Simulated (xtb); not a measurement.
# C2H8SSeSi (SMILES C[Se]CS[SiH3]) at GFN2-xTB

Aim: the energy change on altering one bond length of C2H8SSeSi at GFN2-xTB, from 2 runs. 

The results are computed with xtb 6.7.1.

16 further runs of the same task are left out: 1 that didn't finish, 15 set aside as unsound or not needed.

## (1) Starting point

The species is C2H8SSeSi (13 atoms), meant as a singlet with charge 0. SMILES: `C[Se]CS[SiH3]`. The shape comes from GFN2-xTB, which is rough for such elements, and wasn't checked as a minimum. This is one conformer, not always the lowest.

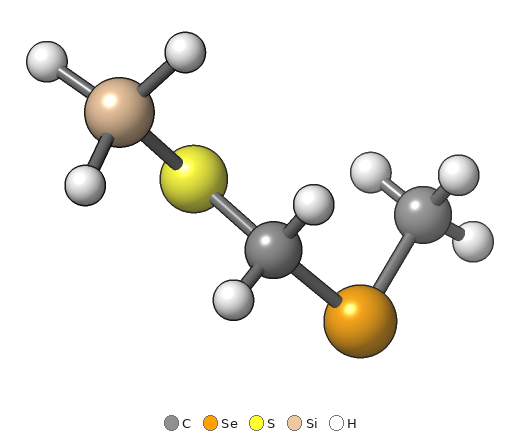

Viewed from a chosen angle; carbon grey, selenium orange, sulfur yellow, silicon light orange, hydrogen white.

## (2) Energy and forces at GFN2-xTB

.CHRG reads:

```
0
```

.UHF reads:

```
0
```

coord reads:

```
$coord
     -2.506986265974      2.441412769449      3.571657964588  c
     -1.524612140087      4.173384557191      0.472110277715  se
      0.600554962406      1.477028836269     -0.885128819513  c
     -1.176524587931     -1.413212785040     -1.527163270355  s
      1.869128109867     -3.760706166095     -2.785267335086  si
     -3.835123580883      3.649968215192      4.566315310284  h
     -0.838717145893      2.115075964987      4.728586092606  h
     -3.402168428470      0.666109561669      3.055800527087  h
      2.083423052400      1.065937815118      0.484563572877  h
      1.411209675348      2.177210159965     -2.642177272929  h
      3.178405958053     -2.403429274344     -4.794858787797  h
      0.587742619281     -6.036975769513     -3.608432034973  h
      3.553648874620     -4.151803884848     -0.636006224504  h
$end
```

On the command line:

```console
$ xtb coord --json --grad --gfn 2 > coord.out 2> xtb.err
```

Output:

```text
* xtb version 6.7.1
[...]
          :  # basis functions                  46          :
[...]
          :  # electrons                        32          :
[...]
          :  Hamiltonian                  GFN2-xTB          :
[...]
          :  net charge                          0          :
          :  unpaired electrons                  0          :
[...]
   *** convergence criteria satisfied after 13 iterations ***
[...]
         ::                     SUMMARY                     ::
         :::::::::::::::::::::::::::::::::::::::::::::::::::::
         :: total energy             -16.518828540177 Eh    ::
         :: gradient norm              0.000666314696 Eh/a0 ::
         :: HOMO-LUMO gap              3.485079949878 eV    ::
         ::.................................................::
         :: SCC energy               -16.658933111472 Eh    ::
         :: -> isotropic ES            0.020510104686 Eh    ::
         :: -> anisotropic ES          0.000852610257 Eh    ::
         :: -> anisotropic XC          0.008672670790 Eh    ::
         :: -> dispersion             -0.010111915209 Eh    ::
         :: repulsion energy           0.140104571294 Eh    ::
         :: add. restraining           0.000000000000 Eh    ::
         :: total charge              -0.000000000000 e     ::
         :::::::::::::::::::::::::::::::::::::::::::::::::::::
[...]
        16        2.0000           -0.3623328              -9.8596 (HOMO)
        17                         -0.2342585              -6.3745 (LUMO)
[...]
     #   Z          covCN         q      C6AA      α(0)
     1   6 c        3.743    -0.066    21.844     6.668
     2  34 se       2.050    -0.170   241.487    27.078
     3   6 c        3.787     0.032    20.056     6.379
     4  16 s        1.957    -0.342   156.004    21.022
     5  14 si       3.638     0.481    98.094    18.995
     6   1 h        0.925     0.068     2.104     2.268
     7   1 h        0.925     0.060     2.203     2.321
     8   1 h        0.925     0.074     2.040     2.234
     9   1 h        0.925     0.043     2.408     2.427
    10   1 h        0.925     0.048     2.347     2.396
    11   1 h        0.920    -0.078     4.854     3.446
    12   1 h        0.922    -0.073     4.710     3.394
    13   1 h        0.919    -0.077     4.808     3.429
[...]
     #   Z sym  total        # sym  WBO       # sym  WBO       # sym  WBO
 ---------------------------------------------------------------------------
     1   6 c    3.982 --     2 se   1.060     7 h    0.970     8 h    0.967
                             6 h    0.967
     2  34 se   2.252 --     1 c    1.060     3 c    1.021
     3   6 c    3.976 --     2 se   1.021     4 s    0.995    10 h    0.968
                             9 h    0.967
     4  16 s    2.115 --     3 c    0.995     5 si   0.965
     5  14 si   3.682 --     4 s    0.965    12 h    0.897    13 h    0.893
                            11 h    0.893
     6   1 h    0.995 --     1 c    0.967
     7   1 h    0.996 --     1 c    0.970
     8   1 h    0.994 --     1 c    0.967
     9   1 h    0.998 --     3 c    0.967
    10   1 h    0.998 --     3 c    0.968
[...]
molecular dipole:
                 x           y           z       tot (Debye)
 q only:        0.775      -0.626       0.241
   full:        1.157      -0.932       0.209       3.814
molecular quadrupole (traceless):
[...]
          | TOTAL ENERGY              -16.518828540177 Eh   |
          | GRADIENT NORM               0.000666314696 Eh/α |
          | HOMO-LUMO GAP               3.485079949878 eV   |
           -------------------------------------------------
[...]
```

Standard error:

```text
normal termination of xtb
```

Run time: 0.055 s. Hardware: 1 thread of Intel Xeon Platinum 8488C (Sapphire Rapids), shared host.

## (3) The distorted shape at the same level

struc.xyz reads:

```xyz
13

C     -1.18557200     1.52137300     1.94100600
Se    -0.66572200     2.43789300     0.30079600
C      0.45886800     1.01104300    -0.41742400
S     -0.62259000    -0.74784000    -0.80814000
Si     0.98910000    -1.99008000    -1.47390000
H     -1.88839200     2.16091300     2.46735600
H     -0.30276200     1.34868300     2.55322600
H     -1.65928200     0.58192300     1.66802600
H      1.24356800     0.79350300     0.30738600
H      0.88784800     1.38156300    -1.34721400
H      1.68194000    -1.27184000    -2.53733000
H      0.31102000    -3.19463000    -1.90950000
H      1.88051000    -2.19704000    -0.33656000
```

On the command line:

```console
$ xtb struc.xyz --grad -c 0 | tee xtb.out
```

Output (excerpt; [...] marks lines left out):

```text
* xtb version 6.7.1
[...]
          :  # basis functions                  46          :
[...]
          :  # electrons                        32          :
[...]
          :  Hamiltonian                  GFN2-xTB          :
[...]
          :  net charge                          0          :
          :  unpaired electrons                  0          :
[...]
   *** convergence criteria satisfied after 13 iterations ***
[...]
         ::                     SUMMARY                     ::
         :::::::::::::::::::::::::::::::::::::::::::::::::::::
         :: total energy             -16.503321991888 Eh    ::
         :: gradient norm              0.055643931570 Eh/a0 ::
         :: HOMO-LUMO gap              2.611146156021 eV    ::
         ::.................................................::
         :: SCC energy               -16.637541326711 Eh    ::
         :: -> isotropic ES            0.019973707656 Eh    ::
         :: -> anisotropic ES          0.000916823148 Eh    ::
         :: -> anisotropic XC          0.009129498917 Eh    ::
         :: -> dispersion             -0.009865774544 Eh    ::
         :: repulsion energy           0.134219334822 Eh    ::
         :: add. restraining           0.000000000000 Eh    ::
         :: total charge              -0.000000000000 e     ::
         :::::::::::::::::::::::::::::::::::::::::::::::::::::
[...]
        16        2.0000           -0.3650540              -9.9336 (HOMO)
        17                         -0.2690962              -7.3225 (LUMO)
[...]
molecular dipole:
                 x           y           z       tot (Debye)
 q only:        0.726      -0.356       0.349
   full:        1.072      -0.785       0.285       3.455
molecular quadrupole (traceless):
[...]
          | TOTAL ENERGY              -16.503321991888 Eh   |
          | GRADIENT NORM               0.055643931570 Eh/α |
          | HOMO-LUMO GAP               2.611146156021 eV   |
           -------------------------------------------------
[...]
```

Standard error:

```text
normal termination of xtb
```

Wall time 0.051 s (1 thread of Intel Xeon Platinum 8488C (Sapphire Rapids), shared host).

## (4) Outcome

At GFN2-xTB:

```
                                                         quantity          value
                                        first shape: total energy   -16.51883 Eh
                                       first shape: dipole moment         3.81 D
                                         first shape: HOMO energy       -9.86 eV
                                         first shape: LUMO energy       -6.37 eV
                                       first shape: HOMO–LUMO gap        3.49 eV
                                   first shape: dispersion energy  -26.55 kJ/mol
                            first shape: largest force on an atom     0.016 eV/Å
                      first shape: mean polarisability (D4 model)    102.1 bohr³
                                    distorted shape: total energy   -16.50332 Eh
                                   distorted shape: dipole moment         3.46 D
                                     distorted shape: HOMO energy       -9.93 eV
                                     distorted shape: LUMO energy       -7.32 eV
                                   distorted shape: HOMO–LUMO gap        2.61 eV
                               distorted shape: dispersion energy  -25.90 kJ/mol
                        distorted shape: largest force on an atom     2.368 eV/Å
                  distorted shape: mean polarisability (D4 model)    102.2 bohr³
energy change with the C3–S4 bond stretched from 1.827 to 2.101 Å       0.422 eV
```

What this shows: With the C3–S4 bond stretched from 1.827 to 2.101 Å the energy rises by 0.42 eV (40.7 kJ/mol).
